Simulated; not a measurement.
For Bk²⁺ in [Rn] 5f9, the spin moment of the 5f shell is fixed at a series of values. Method: non-relativistic Kohn-Sham, PBE, spin-polarised, spherical densities, point nucleus; computed with the in-house radial solver. Wanted, and plotted below: the energy and the exchange splitting.

The energy falls with the moment, to −3.76 eV at M = 5 μB, the largest moment run, in line with Hund's first rule (at fractional spins the functional's fractional-spin error adds to the fall). A fit E = −I M²/4 gives an exchange integral I of about 0.60 eV, and the exchange splitting grows nearly in proportion to M, to 3.01 eV (0.60 eV per μB).

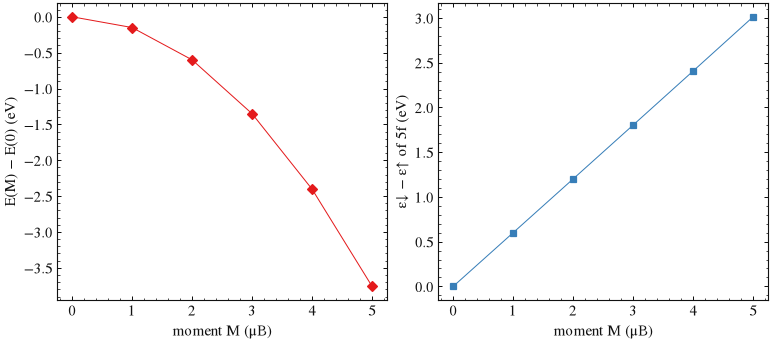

Run times: 6 timed runs behind this took 0.35 to 0.37 s of wall time each (median 0.35 s), on one thread (processor not recorded).
